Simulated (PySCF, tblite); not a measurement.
# C3H8O, a complex of two parts: NMR shifts, interaction energy, spin-spin couplings and core binding energies, part 2 of 3

tblite 0.8.0 and PySCF 2.14.0. Atoms count from 0, parts from 1.

### 5 Counterpoise and decomposition: wB97M-D3(BJ)/def2-TZVPD

Job settings and geometry (Å):

```
{"job": {"kind": "inter", "xc": "wB97M-D3(BJ)", "basis": "def2-TZVPD", "pairs": false}, "charge": 0, "multiplicity": 1, "parts": [{"atoms": "0-5", "charge": 0, "multiplicity": 1}, {"atoms": "6-11", "charge": 0, "multiplicity": 1}]}
C     -0.119591    -0.080558     0.005305
O      0.849529     0.931124     0.056921
H      0.241487    -1.032802     0.434461
H     -0.471921    -0.275226    -1.023754
H     -0.979843     0.252803     0.599980
H      1.617703     0.651297    -0.453754
C      2.789824    -0.560631    -2.250237
C      3.714377    -0.175191    -1.370468
H      2.308388    -1.539298    -2.183537
H      2.482095     0.084297    -3.076578
H      4.200436     0.800706    -1.443475
H      4.026891    -0.821627    -0.547299
```

Method: wB97M-D3(BJ)/def2-TZVPD interaction energy, counterpoise and uncorrected, gas phase.

The program printed:

```text
part 1, own basis, geometry of the cluster
coarse grid: 20248 points
cycle   1  E = -115.7314695770  dE =  7.262e-02  |g| = 5.624e-01  |ddm| = 1.531e+00
cycle   2  E = -115.7263855853  dE =  5.084e-03  |g| = 6.276e-01  |ddm| = 6.657e-01
cycle   3  E = -115.7899879377  dE = -6.360e-02  |g| = 2.870e-02  |ddm| = 2.812e-01
cycle   4  E = -115.7901471203  dE = -1.592e-04  |g| = 6.721e-03  |ddm| = 3.254e-02
cycle   5  E = -115.7901597788  dE = -1.266e-05  |g| = 1.516e-03  |ddm| = 1.021e-02
cycle   6  E = -115.7901603973  dE = -6.185e-07  |g| = 5.732e-04  |ddm| = 2.215e-03
final grid: 43904 points
cycle   7  E = -115.7901353616  dE = -7.476e-08  |g| = 4.711e-04  |ddm| = 2.448e-03
cycle   8  E = -115.7901353850  dE = -2.339e-08  |g| = 3.530e-04  |ddm| = 5.482e-04
cycle   9  E = -115.7901354119  dE = -2.691e-08  |g| = 1.774e-05  |ddm| = 2.104e-04
cycle  10  E = -115.7901354120  dE = -9.473e-11  |g| = 1.384e-05  |ddm| = 4.084e-05
converged SCF energy = -115.7901354120

part 2, own basis, geometry of the cluster
coarse grid: 20248 points
cycle   1  E = -78.6236547111  dE =  2.824e-02  |g| = 1.567e-01  |ddm| = 1.592e+00
cycle   2  E = -78.6291547167  dE = -5.500e-03  |g| = 8.350e-02  |ddm| = 2.516e-01
cycle   3  E = -78.6308606498  dE = -1.706e-03  |g| = 1.510e-02  |ddm| = 8.135e-02
cycle   4  E = -78.6309398690  dE = -7.922e-05  |g| = 1.739e-03  |ddm| = 2.528e-02
cycle   5  E = -78.6309416754  dE = -1.806e-06  |g| = 3.614e-04  |ddm| = 3.916e-03
final grid: 43904 points
cycle   6  E = -78.6309391442  dE = -1.343e-07  |g| = 1.332e-04  |ddm| = 8.306e-03
cycle   7  E = -78.6309391591  dE = -1.488e-08  |g| = 6.027e-05  |ddm| = 1.390e-03
cycle   8  E = -78.6309391610  dE = -1.900e-09  |g| = 2.824e-05  |ddm| = 2.815e-04
cycle   9  E = -78.6309391614  dE = -4.120e-10  |g| = 1.550e-06  |ddm| = 1.237e-04
converged SCF energy = -78.6309391614

part 1, own basis, relaxed alone
coarse grid: 20248 points
cycle   1  E = -115.7313899446  dE =  7.125e-02  |g| = 5.636e-01  |ddm| = 1.531e+00
cycle   2  E = -115.7261927460  dE =  5.197e-03  |g| = 6.290e-01  |ddm| = 6.634e-01
cycle   3  E = -115.7900632260  dE = -6.387e-02  |g| = 2.852e-02  |ddm| = 2.809e-01
cycle   4  E = -115.7902214401  dE = -1.582e-04  |g| = 6.696e-03  |ddm| = 3.257e-02
cycle   5  E = -115.7902340521  dE = -1.261e-05  |g| = 1.490e-03  |ddm| = 1.020e-02
cycle   6  E = -115.7902346577  dE = -6.056e-07  |g| = 5.702e-04  |ddm| = 2.220e-03
final grid: 43904 points
cycle   7  E = -115.7902246980  dE = -7.361e-08  |g| = 4.675e-04  |ddm| = 2.811e-03
cycle   8  E = -115.7902247211  dE = -2.316e-08  |g| = 3.501e-04  |ddm| = 6.362e-04
cycle   9  E = -115.7902247476  dE = -2.644e-08  |g| = 1.824e-05  |ddm| = 2.077e-04
cycle  10  E = -115.7902247477  dE = -1.032e-10  |g| = 1.430e-05  |ddm| = 4.729e-05
converged SCF energy = -115.7902247477

part 2, own basis, relaxed alone
coarse grid: 20248 points
cycle   1  E = -78.6236448247  dE =  3.226e-02  |g| = 1.578e-01  |ddm| = 1.594e+00
cycle   2  E = -78.6291791185  dE = -5.534e-03  |g| = 8.449e-02  |ddm| = 2.541e-01
cycle   3  E = -78.6309246327  dE = -1.746e-03  |g| = 1.506e-02  |ddm| = 8.215e-02
cycle   4  E = -78.6310035264  dE = -7.889e-05  |g| = 1.738e-03  |ddm| = 2.533e-02
cycle   5  E = -78.6310053325  dE = -1.806e-06  |g| = 3.614e-04  |ddm| = 3.924e-03
final grid: 43904 points
cycle   6  E = -78.6309984182  dE = -1.271e-07  |g| = 1.344e-04  |ddm| = 3.884e-03
cycle   7  E = -78.6309984324  dE = -1.423e-08  |g| = 6.395e-05  |ddm| = 7.372e-04
cycle   8  E = -78.6309984343  dE = -1.876e-09  |g| = 2.757e-05  |ddm| = 1.987e-04
cycle   9  E = -78.6309984348  dE = -4.419e-10  |g| = 1.709e-06  |ddm| = 1.095e-04
converged SCF energy = -78.6309984348

cluster
final grid: 87808 points
cycle   1  E = -194.4237730198  dE = -3.000e-03  |g| = 2.083e-02  |ddm| = 7.608e-01
cycle   2  E = -194.4239736713  dE = -2.007e-04  |g| = 1.134e-02  |ddm| = 1.059e-01
cycle   3  E = -194.4240024180  dE = -2.875e-05  |g| = 5.791e-03  |ddm| = 2.244e-02
cycle   4  E = -194.4240116526  dE = -9.235e-06  |g| = 1.285e-03  |ddm| = 1.074e-02
cycle   5  E = -194.4240123946  dE = -7.420e-07  |g| = 2.300e-04  |ddm| = 3.527e-03
cycle   6  E = -194.4240124252  dE = -3.057e-08  |g| = 9.956e-05  |ddm| = 1.009e-03
cycle   7  E = -194.4240124289  dE = -3.778e-09  |g| = 1.711e-05  |ddm| = 2.813e-04
cycle   8  E = -194.4240124291  dE = -1.339e-10  |g| = 4.175e-06  |ddm| = 5.675e-05
converged SCF energy = -194.4240124291

part 1 in the basis of the cluster
final grid: 87808 points
cycle   1  E = -115.7901882040  dE = -5.597e-05  |g| = 1.216e-03  |ddm| = 4.553e-01
cycle   2  E = -115.7901890465  dE = -8.425e-07  |g| = 1.887e-04  |ddm| = 5.468e-02
cycle   3  E = -115.7901890763  dE = -2.985e-08  |g| = 2.603e-05  |ddm| = 8.445e-03
cycle   4  E = -115.7901890767  dE = -4.034e-10  |g| = 1.753e-05  |ddm| = 3.610e-04
converged SCF energy = -115.7901890767

part 2 in the basis of the cluster
final grid: 87808 points
cycle   1  E = -78.6310487185  dE = -1.098e-04  |g| = 2.130e-03  |ddm| = 4.027e-01
cycle   2  E = -78.6310528134  dE = -4.095e-06  |g| = 4.700e-04  |ddm| = 6.307e-02
cycle   3  E = -78.6310530806  dE = -2.671e-07  |g| = 1.345e-04  |ddm| = 1.331e-02
cycle   4  E = -78.6310530873  dE = -6.765e-09  |g| = 3.449e-05  |ddm| = 3.842e-04
cycle   5  E = -78.6310530882  dE = -9.081e-10  |g| = 4.862e-06  |ddm| = 2.681e-04
converged SCF energy = -78.6310530882

Interaction energy (kcal/mol)
  counterpoise       -3.194
  uncorrected        -3.301
  dispersion part    -1.456
  deformation         0.092
  binding            -3.102

Decomposition of the uncorrected value (kcal/mol)
  electrostatic      -4.183
  Pauli               4.370
  orbital            -2.033
  dispersion         -1.456

Charge of each part in the cluster: -0.013 0.013
```

It took 59 s on 1 thread of Intel Xeon Platinum 8259CL at 2.50GHz, shared host; peak memory 0.82 GiB.

Contacts at this geometry (a selection, picked against the atoms' radii; other short pairs can be missing):

| atoms | distance (Å) | kind (by distance and angle) | angle (°) |
| --- | --- | --- | --- |
| H5···C7 | 2.43 | inside the van der Waals sum | – |

The decomposition goes in steps from the parts' own densities: electrostatics between them unchanged, then the rise on making their orbitals orthogonal (called Pauli here; it holds the exchange-correlation between the parts too, so it can be small or negative at long range), then orbital relaxation, then the dispersion term. Charges of the parts share the cluster's density out in proportion to the parts' own densities.

The SCF energies in the log hold no dispersion term; the tabulated energies do.

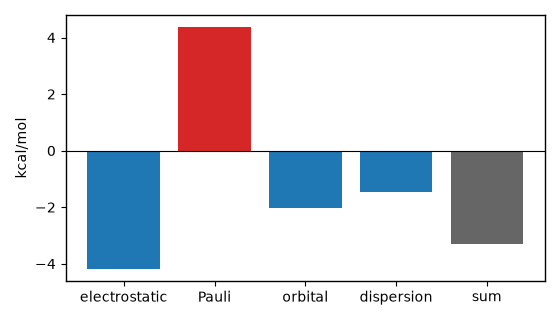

The terms of the uncorrected interaction energy.

The parts:

| part | SMILES | deformation (kcal/mol) | HOMO alone (eV) | charge in the cluster (e) |
| --- | --- | --- | --- | --- |
| 1 | CO | 0.05 | -10.52 | -0.013 |
| 2 | C=C | 0.04 | -10.27 | 0.013 |

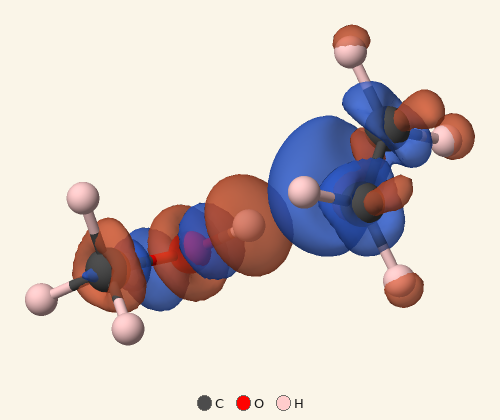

Density of the cluster less that of its parts, at ±0.004 e/Å³ (gain blue, loss red).

### 6 Counterpoise and decomposition: PBE0-D3(BJ)/def2-TZVPD

Settings changed since step 5:

```diff
@@ -1,2 +1,2 @@
-{"job": {"kind": "inter", "xc": "wB97M-D3(BJ)", "basis": "def2-TZVPD", "pairs": false}, "charge": 0, "multiplicity": 1, "parts": [{"atoms": "0-5", "charge": 0, "multiplicity": 1}, {"atoms": "6-11", "charge": 0, "multiplicity": 1}]}
+{"job": {"kind": "inter", "xc": "PBE0", "basis": "def2-TZVPD", "disp": "d3bj"}, "charge": 0, "multiplicity": 1, "parts": [{"atoms": "0-5", "charge": 0, "multiplicity": 1}, {"atoms": "6-11", "charge": 0, "multiplicity": 1}]}
 C     -0.119591    -0.080558     0.005305
```

With the program's defaults for keys left out, this is: PBE0-D3(BJ)/def2-TZVPD interaction energy, counterpoise and uncorrected, gas phase.

The program printed:

```text
part 1, own basis, geometry of the cluster
coarse grid: 4656 points
cycle   1  E = -115.5795772044  dE =  6.318e-02  |g| = 5.853e-01  |ddm| = 1.554e+00
cycle   2  E = -115.4919039530  dE =  8.767e-02  |g| = 9.131e-01  |ddm| = 8.446e-01
cycle   3  E = -115.6420282828  dE = -1.501e-01  |g| = 4.529e-02  |ddm| = 4.765e-01
cycle   4  E = -115.6423541758  dE = -3.259e-04  |g| = 1.788e-02  |ddm| = 3.339e-02
cycle   5  E = -115.6424223481  dE = -6.817e-05  |g| = 4.994e-03  |ddm| = 1.206e-02
cycle   6  E = -115.6424276901  dE = -5.342e-06  |g| = 3.282e-04  |ddm| = 3.602e-03
final grid: 43904 points
cycle   7  E = -115.6392829171  dE = -2.472e-05  |g| = 6.807e-03  |ddm| = 5.579e-02
cycle   8  E = -115.6392763797  dE =  6.537e-06  |g| = 9.100e-03  |ddm| = 7.348e-03
cycle   9  E = -115.6392914464  dE = -1.507e-05  |g| = 8.441e-04  |ddm| = 4.224e-03
cycle  10  E = -115.6392915800  dE = -1.336e-07  |g| = 1.480e-04  |ddm| = 5.495e-04
cycle  11  E = -115.6392915847  dE = -4.684e-09  |g| = 1.613e-05  |ddm| = 9.377e-05
cycle  12  E = -115.6392915847  dE = -4.667e-11  |g| = 2.371e-06  |ddm| = 1.550e-05
converged SCF energy = -115.6392915847

part 2, own basis, geometry of the cluster
coarse grid: 4656 points
cycle   1  E = -78.4974859265  dE = -1.397e-02  |g| = 2.695e-01  |ddm| = 1.584e+00
cycle   2  E = -78.4959617614  dE =  1.524e-03  |g| = 2.833e-01  |ddm| = 4.659e-01
cycle   3  E = -78.5172985086  dE = -2.134e-02  |g| = 5.019e-03  |ddm| = 2.209e-01
cycle   4  E = -78.5173062336  dE = -7.725e-06  |g| = 5.739e-04  |ddm| = 8.077e-03
final grid: 43904 points
cycle   5  E = -78.5122338841  dE = -1.714e-05  |g| = 4.837e-03  |ddm| = 1.018e-01
cycle   6  E = -78.5122334012  dE =  4.829e-07  |g| = 4.967e-03  |ddm| = 8.346e-03
cycle   7  E = -78.5122398041  dE = -6.403e-06  |g| = 1.139e-04  |ddm| = 3.820e-03
cycle   8  E = -78.5122398068  dE = -2.700e-09  |g| = 3.612e-05  |ddm| = 2.502e-04
cycle   9  E = -78.5122398069  dE = -8.154e-11  |g| = 3.086e-05  |ddm| = 4.934e-05
converged SCF energy = -78.5122398069

part 1, own basis, relaxed alone
coarse grid: 4656 points
cycle   1  E = -115.5792547121  dE =  6.201e-02  |g| = 5.865e-01  |ddm| = 1.554e+00
cycle   2  E = -115.4913246650  dE =  8.793e-02  |g| = 9.145e-01  |ddm| = 8.413e-01
cycle   3  E = -115.6418275825  dE = -1.505e-01  |g| = 4.543e-02  |ddm| = 4.744e-01
cycle   4  E = -115.6421555672  dE = -3.280e-04  |g| = 1.802e-02  |ddm| = 3.324e-02
cycle   5  E = -115.6422249900  dE = -6.942e-05  |g| = 4.970e-03  |ddm| = 1.212e-02
cycle   6  E = -115.6422302779  dE = -5.288e-06  |g| = 3.245e-04  |ddm| = 3.594e-03
final grid: 43904 points
cycle   7  E = -115.6393354926  dE = -2.409e-05  |g| = 6.962e-03  |ddm| = 6.501e-02
cycle   8  E = -115.6393284563  dE =  7.036e-06  |g| = 9.383e-03  |ddm| = 7.683e-03
cycle   9  E = -115.6393444532  dE = -1.600e-05  |g| = 8.507e-04  |ddm| = 4.331e-03
cycle  10  E = -115.6393445905  dE = -1.373e-07  |g| = 1.362e-04  |ddm| = 5.434e-04
cycle  11  E = -115.6393445944  dE = -3.978e-09  |g| = 1.540e-05  |ddm| = 9.051e-05
cycle  12  E = -115.6393445945  dE = -4.184e-11  |g| = 1.961e-06  |ddm| = 1.465e-05
converged SCF energy = -115.6393445945

part 2, own basis, relaxed alone
coarse grid: 4656 points
cycle   1  E = -78.4972769660  dE = -1.065e-02  |g| = 2.712e-01  |ddm| = 1.583e+00
cycle   2  E = -78.4956870114  dE =  1.590e-03  |g| = 2.852e-01  |ddm| = 4.697e-01
cycle   3  E = -78.5173045536  dE = -2.162e-02  |g| = 5.055e-03  |ddm| = 2.231e-01
cycle   4  E = -78.5173123705  dE = -7.817e-06  |g| = 5.768e-04  |ddm| = 8.152e-03
final grid: 43904 points
cycle   5  E = -78.5122881912  dE = -1.907e-05  |g| = 4.727e-03  |ddm| = 7.403e-02
cycle   6  E = -78.5122877627  dE =  4.286e-07  |g| = 4.846e-03  |ddm| = 7.631e-03
cycle   7  E = -78.5122938524  dE = -6.090e-06  |g| = 1.147e-04  |ddm| = 3.720e-03
cycle   8  E = -78.5122938555  dE = -3.082e-09  |g| = 2.170e-05  |ddm| = 2.553e-04
cycle   9  E = -78.5122938556  dE = -8.777e-11  |g| = 1.001e-05  |ddm| = 5.504e-05
converged SCF energy = -78.5122938556

cluster
final grid: 87808 points
cycle   1  E = -194.1551802439  dE = -3.498e-03  |g| = 2.288e-02  |ddm| = 6.896e-01
cycle   2  E = -194.1552633429  dE = -8.310e-05  |g| = 1.867e-02  |ddm| = 6.182e-02
cycle   3  E = -194.1553311826  dE = -6.784e-05  |g| = 6.029e-03  |ddm| = 2.399e-02
cycle   4  E = -194.1553373987  dE = -6.216e-06  |g| = 9.315e-04  |ddm| = 4.213e-03
cycle   5  E = -194.1553376152  dE = -2.165e-07  |g| = 2.735e-04  |ddm| = 2.701e-03
cycle   6  E = -194.1553376307  dE = -1.542e-08  |g| = 1.081e-04  |ddm| = 4.368e-04
cycle   7  E = -194.1553376335  dE = -2.797e-09  |g| = 2.514e-05  |ddm| = 1.056e-04
cycle   8  E = -194.1553376336  dE = -1.434e-10  |g| = 9.752e-06  |ddm| = 3.246e-05
converged SCF energy = -194.1553376336

part 1 in the basis of the cluster
final grid: 87808 points
cycle   1  E = -115.6393427895  dE = -5.458e-05  |g| = 3.836e-04  |ddm| = 4.458e-01
cycle   2  E = -115.6393428545  dE = -6.498e-08  |g| = 5.595e-05  |ddm| = 1.679e-02
cycle   3  E = -115.6393428547  dE = -2.112e-10  |g| = 5.325e-05  |ddm| = 8.852e-04
cycle   4  E = -115.6393428552  dE = -5.313e-10  |g| = 1.242e-05  |ddm| = 4.793e-05
converged SCF energy = -115.6393428552

part 2 in the basis of the cluster
final grid: 87808 points
cycle   1  E = -78.5123422203  dE = -1.021e-04  |g| = 7.608e-04  |ddm| = 4.822e-01
cycle   2  E = -78.5123426261  dE = -4.058e-07  |g| = 2.937e-04  |ddm| = 2.242e-02
cycle   3  E = -78.5123426374  dE = -1.130e-08  |g| = 2.326e-04  |ddm| = 1.326e-03
cycle   4  E = -78.5123426508  dE = -1.338e-08  |g| = 5.645e-05  |ddm| = 2.646e-04
cycle   5  E = -78.5123426516  dE = -8.242e-10  |g| = 2.854e-06  |ddm| = 3.803e-05
converged SCF energy = -78.5123426516

Interaction energy (kcal/mol)
  counterpoise       -3.402
  uncorrected        -3.501
  dispersion part    -1.111
  deformation         0.067
  binding            -3.335

Decomposition of the uncorrected value (kcal/mol)
  electrostatic      -4.083
  Pauli               3.986
  orbital            -2.294
  dispersion         -1.111

Charge of each part in the cluster: -0.015 0.015
```

Wall time 28 s (1 thread of Intel Xeon Platinum 8259CL at 2.50GHz, shared host); peak memory 0.73 GiB.

Counterpoise interaction energy: -3.40 kcal/mol.

### 7 Interaction energy: MP2/def2-TZVPD

Settings changed since step 6:

```diff
@@ -1,2 +1,2 @@
-{"job": {"kind": "inter", "xc": "PBE0", "basis": "def2-TZVPD", "disp": "d3bj"}, "charge": 0, "multiplicity": 1, "parts": [{"atoms": "0-5", "charge": 0, "multiplicity": 1}, {"atoms": "6-11", "charge": 0, "multiplicity": 1}]}
+{"job": {"kind": "inter", "xc": "MP2", "basis": "def2-TZVPD"}, "charge": 0, "multiplicity": 1, "parts": [{"atoms": "0-5", "charge": 0, "multiplicity": 1}, {"atoms": "6-11", "charge": 0, "multiplicity": 1}]}
 C     -0.119591    -0.080558     0.005305
```

Level: MP2/def2-TZVPD interaction energy, counterpoise and uncorrected, gas phase.

The program printed:

```text
part 1, own basis, geometry of the cluster
final grid: 43904 points
cycle   1  E = -115.0460370205  dE =  6.072e-02  |g| = 4.722e-01  |ddm| = 1.454e+00
cycle   2  E = -115.0806801076  dE = -3.464e-02  |g| = 2.718e-01  |ddm| = 4.382e-01
cycle   3  E = -115.0927992979  dE = -1.212e-02  |g| = 3.985e-02  |ddm| = 1.287e-01
cycle   4  E = -115.0932015498  dE = -4.023e-04  |g| = 8.795e-03  |ddm| = 3.511e-02
cycle   5  E = -115.0932267399  dE = -2.519e-05  |g| = 2.161e-03  |ddm| = 8.245e-03
cycle   6  E = -115.0932285845  dE = -1.845e-06  |g| = 6.269e-04  |ddm| = 3.466e-03
cycle   7  E = -115.0932287880  dE = -2.035e-07  |g| = 1.514e-04  |ddm| = 1.320e-03
cycle   8  E = -115.0932288033  dE = -1.523e-08  |g| = 2.623e-05  |ddm| = 2.731e-04
cycle   9  E = -115.0932288037  dE = -4.471e-10  |g| = 5.116e-06  |ddm| = 8.312e-05
converged SCF energy = -115.0932288037

part 2, own basis, geometry of the cluster
final grid: 43904 points
cycle   1  E = -78.0433760546  dE =  8.619e-02  |g| = 2.318e-01  |ddm| = 1.482e+00
cycle   2  E = -78.0627566789  dE = -1.938e-02  |g| = 6.017e-02  |ddm| = 2.068e-01
cycle   3  E = -78.0642907789  dE = -1.534e-03  |g| = 1.312e-02  |ddm| = 8.843e-02
cycle   4  E = -78.0643468712  dE = -5.609e-05  |g| = 2.638e-03  |ddm| = 1.498e-02
cycle   5  E = -78.0643504856  dE = -3.614e-06  |g| = 6.408e-04  |ddm| = 5.462e-03
cycle   6  E = -78.0643507700  dE = -2.844e-07  |g| = 1.401e-04  |ddm| = 2.338e-03
cycle   7  E = -78.0643507874  dE = -1.739e-08  |g| = 1.477e-05  |ddm| = 5.117e-04
cycle   8  E = -78.0643507876  dE = -1.740e-10  |g| = 2.036e-06  |ddm| = 1.071e-04
converged SCF energy = -78.0643507876

part 1, own basis, relaxed alone
final grid: 43904 points
cycle   1  E = -115.0461746624  dE =  5.904e-02  |g| = 4.729e-01  |ddm| = 1.453e+00
cycle   2  E = -115.0808539299  dE = -3.468e-02  |g| = 2.725e-01  |ddm| = 4.369e-01
cycle   3  E = -115.0930377537  dE = -1.218e-02  |g| = 3.975e-02  |ddm| = 1.287e-01
cycle   4  E = -115.0934379711  dE = -4.002e-04  |g| = 8.732e-03  |ddm| = 3.512e-02
cycle   5  E = -115.0934627203  dE = -2.475e-05  |g| = 2.139e-03  |ddm| = 8.122e-03
cycle   6  E = -115.0934645135  dE = -1.793e-06  |g| = 6.164e-04  |ddm| = 3.401e-03
cycle   7  E = -115.0934647103  dE = -1.968e-07  |g| = 1.503e-04  |ddm| = 1.292e-03
cycle   8  E = -115.0934647253  dE = -1.501e-08  |g| = 2.631e-05  |ddm| = 2.702e-04
cycle   9  E = -115.0934647258  dE = -4.522e-10  |g| = 5.169e-06  |ddm| = 8.301e-05
converged SCF energy = -115.0934647258

part 2, own basis, relaxed alone
final grid: 43904 points
cycle   1  E = -78.0435180413  dE =  9.097e-02  |g| = 2.318e-01  |ddm| = 1.483e+00
cycle   2  E = -78.0628758955  dE = -1.936e-02  |g| = 6.005e-02  |ddm| = 2.072e-01
cycle   3  E = -78.0644064652  dE = -1.531e-03  |g| = 1.287e-02  |ddm| = 8.850e-02
cycle   4  E = -78.0644606756  dE = -5.421e-05  |g| = 2.637e-03  |ddm| = 1.478e-02
cycle   5  E = -78.0644642537  dE = -3.578e-06  |g| = 6.401e-04  |ddm| = 5.432e-03
cycle   6  E = -78.0644645355  dE = -2.819e-07  |g| = 1.396e-04  |ddm| = 2.338e-03
cycle   7  E = -78.0644645528  dE = -1.726e-08  |g| = 1.476e-05  |ddm| = 5.130e-04
cycle   8  E = -78.0644645530  dE = -1.732e-10  |g| = 2.093e-06  |ddm| = 1.070e-04
converged SCF energy = -78.0644645530

cluster
final grid: 9304 points
cycle   1  E = -193.1581526234  dE = -2.547e-03  |g| = 1.789e-02  |ddm| = 5.497e-01
cycle   2  E = -193.1583282957  dE = -1.757e-04  |g| = 6.272e-03  |ddm| = 8.177e-02
cycle   3  E = -193.1583539864  dE = -2.569e-05  |g| = 2.907e-03  |ddm| = 2.585e-02
cycle   4  E = -193.1583579605  dE = -3.974e-06  |g| = 9.618e-04  |ddm| = 8.368e-03
cycle   5  E = -193.1583584043  dE = -4.439e-07  |g| = 2.324e-04  |ddm| = 2.609e-03
cycle   6  E = -193.1583584305  dE = -2.613e-08  |g| = 4.397e-05  |ddm| = 6.006e-04
cycle   7  E = -193.1583584314  dE = -9.517e-10  |g| = 1.411e-05  |ddm| = 1.592e-04
converged SCF energy = -193.1583584314

part 1 in the basis of the cluster
final grid: 9304 points
cycle   1  E = -115.0932720606  dE = -4.307e-05  |g| = 1.229e-03  |ddm| = 3.898e-01
cycle   2  E = -115.0932726825  dE = -6.218e-07  |g| = 1.670e-04  |ddm| = 4.380e-02
cycle   3  E = -115.0932726976  dE = -1.514e-08  |g| = 1.129e-05  |ddm| = 6.190e-03
cycle   4  E = -115.0932726977  dE = -8.367e-11  |g| = 2.052e-06  |ddm| = 2.892e-04
converged SCF energy = -115.0932726977

part 2 in the basis of the cluster
final grid: 9304 points
cycle   1  E = -78.0644424879  dE = -8.922e-05  |g| = 1.958e-03  |ddm| = 4.119e-01
cycle   2  E = -78.0644454915  dE = -3.004e-06  |g| = 3.980e-04  |ddm| = 6.001e-02
cycle   3  E = -78.0644456700  dE = -1.784e-07  |g| = 6.464e-05  |ddm| = 1.173e-02
cycle   4  E = -78.0644456740  dE = -4.005e-09  |g| = 2.099e-05  |ddm| = 3.985e-04
cycle   5  E = -78.0644456743  dE = -3.456e-10  |g| = 6.426e-06  |ddm| = 7.503e-05
converged SCF energy = -78.0644456743

Interaction energy (kcal/mol)
  counterpoise       -2.736
  uncorrected        -3.465
  dispersion part     0.000
  deformation         0.035
  binding            -2.701

Decomposition of the uncorrected value (kcal/mol)
  electrostatic      -4.570
  Pauli               5.810
  orbital            -1.727
  dispersion          0.000
  correlation        -2.978

Charge of each part in the cluster: -0.009 0.009
```

Run time: 8 s. Hardware: 1 thread of Intel Xeon Platinum 8259CL at 2.50GHz, shared host; peak memory 0.53 GiB.

Counterpoise interaction energy: -2.74 kcal/mol.

[end of part 2 of 3]
